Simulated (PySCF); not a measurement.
# C₅H₁₃N (n-ethylpropylamine): what the fields show

Input file:

```
{"job": {"kind": "nmr", "xc": "PBE0", "basis": "pcSseg-1"}, "charge": 0, "multiplicity": 1}
C     -2.324677     0.995201    -0.440912
C     -1.999371    -0.480444    -0.250123
C     -0.567898    -0.797487    -0.675762
N      0.379126    -0.065940     0.141489
C      1.764137    -0.313596    -0.203623
C      2.684724     0.472487     0.719077
H     -3.316228     1.222962    -0.056790
H     -2.293647     1.255721    -1.496086
H     -1.592106     1.602405     0.082947
H     -2.125440    -0.748866     0.801733
H     -2.687999    -1.093314    -0.835444
H     -0.416722    -0.483399    -1.713774
H     -0.402505    -1.891497    -0.630979
H      0.228154    -0.297505     1.120289
H      1.908240     0.017407    -1.237285
H      2.022434    -1.388931    -0.160223
H      3.721519     0.338650     0.422373
H      2.572375     0.136056     1.747874
H      2.436081     1.529339     0.672920
```

Run with:

```sh
OMP_NUM_THREADS=1 python probes_run.py task.json out
```

Geometry: GFN2-xTB.

Theory: PBE0/pcSseg-1, SCF density, gas phase, non-relativistic (PySCF).

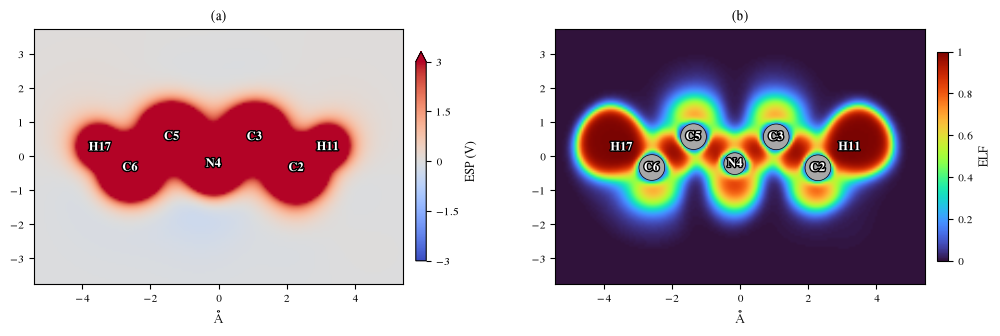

Figure 1. (a) electrostatic potential; (b) ELF on the plane of atoms C5, C6 and H17. Grey discs cover the atomic cores in the ELF map.

### What does the map show?

Atoms in the plane: C, N and H. C–N (1.45 Å): the ELF peaks at about 0.95 between the atoms, as expected for localised, covalent bonding. C–C (1.52 Å): the ELF peaks at about 0.95 between the atoms: a shared electron pair. C–H (1.09 Å): the ELF climbs to about 1 towards the hydrogen, as it does in any bond to H; an ordinary covalent bond to hydrogen. In this plane, outside the dense part of the molecule, the potential is most negative (−0.4 V) near H14, which lies off the plane.

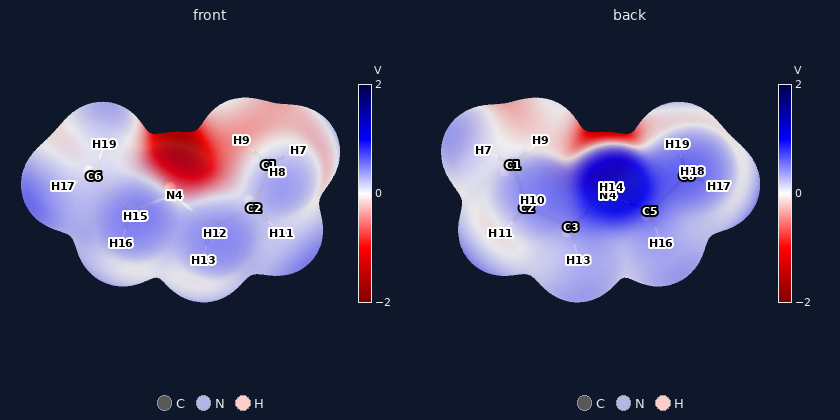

Figure 2. The molecular electrostatic potential painted on the density surface at 0.002 e/bohr³, seen from the front and from behind; red is negative and blue positive.

### Which sites attract a positive test charge, and which a negative one?

A positive charge is drawn to the negative regions and a negative charge to the positive ones. The most negative region (about −1.5 V) lies over N4, the most positive (about +1.2 V) over H14. N4 is a likely acceptor of a hydrogen bond.

### How polar is the molecule by this calculation?

Its dipole moment is 0.95 D.

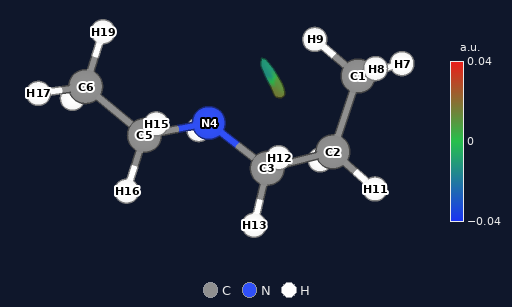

Figure 3. Non-covalent interaction (NCI) plot: the surface where the reduced density gradient is 0.5, for densities under 0.05 a.u., coloured by sign(λ₂)ρ; seen at a tilt.

### Which non-covalent interactions does the plot reveal?

Between H9 and C1 on one side and N4 and C3 on the other: a weak contact, attractive (blue-green) on one side and crowded (olive to red) on the other.

The PBE0/pcSseg-1 NMR shielding run behind this (19 atoms in its input) took 86 s on one thread (processor not recorded).
